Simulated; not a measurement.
```xyz
6
charge 0, multiplicity 2
C     0.5875    0.1016   -1.2972
B    -0.0115    0.3901   -0.1067
Al   -0.9204    0.8299    1.6997
H    -1.3430    2.3233    2.0251
H     1.0586   -0.1243   -2.2331
H    -1.1896   -0.3282    2.7491
```

What structure does this define?

Formula CH3AlB. It is an open-shell species. All atoms lie on one plane. Coordination: 1 C linear; 1 B linear; 1 Al trigonal planar.

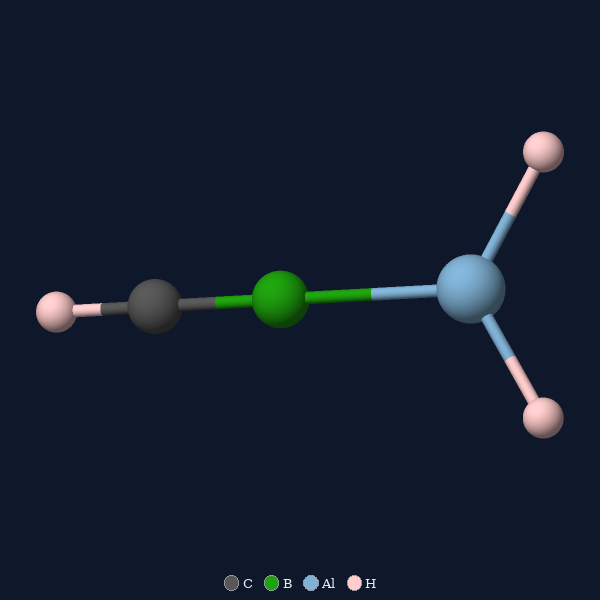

Figure made from data computed with an electronic-structure code.

Timing: the r2SCAN-D4/def2-TZVPP run behind this (6 atoms in its input) took 13 s of wall time on 2 threads of Arm Neoverse V2. The host was shared, so the time is rough. The program was a development build.
